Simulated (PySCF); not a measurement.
Input

```
{"job": {"kind": "nmr", "xc": "PBE0", "basis": "pcSseg-1"}, "charge": 0, "multiplicity": 1}
F      0.329263     2.077817     0.486720
P      0.039214     0.957691    -0.736771
Si    -1.760878     0.103651     0.039379
Si     1.768732    -0.480025    -0.078793
H     -2.881207     1.096896     0.265767
H     -1.641543    -0.340686     1.423727
H     -1.868593    -1.129929    -0.841016
H      2.944976     0.212335    -0.682425
H      1.573859    -1.853968    -0.601391
H      1.717987    -0.714044     1.452178
```

Run with:

```sh
OMP_NUM_THREADS=1 python probes_run.py task.json out
```

Geometry: GFN2-xTB, normal-mode sample at 600 K.

Method: PySCF, PBE0/pcSseg-1, SCF density, gas phase, non-relativistic.

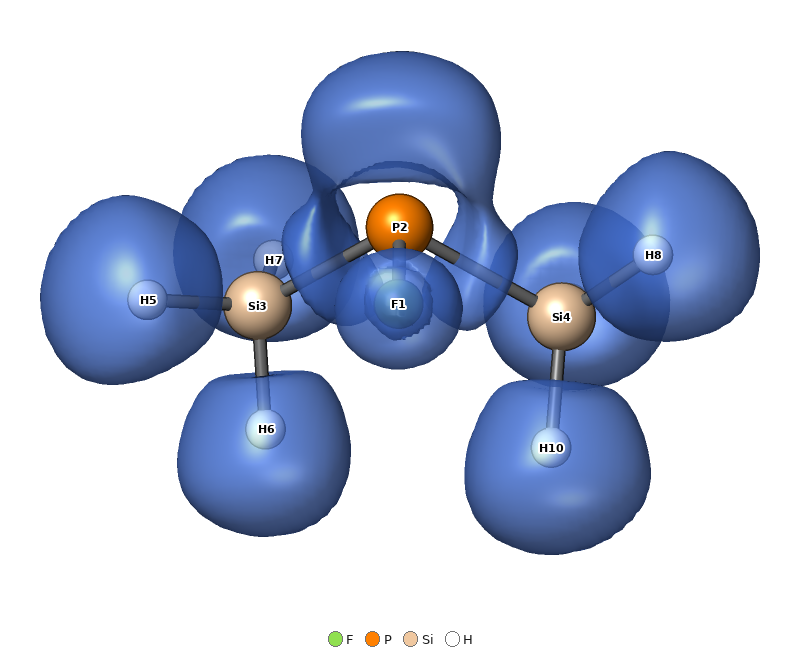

FH6PSi2. Isosurface of the electron localisation function at 0.8 (blue), seen from one side. Only the valence region is drawn (cores and ρ < 0.01 e/Å³ removed).

### Identify the bonds, lone pairs and shells in this picture.

At this value the surface marks out six regions around hydrogen nuclei, one region on P in which the atom's valence shell and bonds are merged and one region wrapped around F (its lone pairs, merged into a ring or cap).

Values along some short contacts:
P–F (1.68 Å): the ELF peaks at about 0.80 between the atoms; a polar covalent bond. Si–P (2.14 Å): the ELF peaks at about 0.95 between the atoms, as expected for a covalent bond.

Timing: the PBE0/pcSseg-1 NMR shielding run behind this (10 atoms in its input) took 13 s of wall time on one thread of Arm Neoverse V1, with a peak memory of 0.56 GiB. The host was shared with other jobs, which can slow a run.
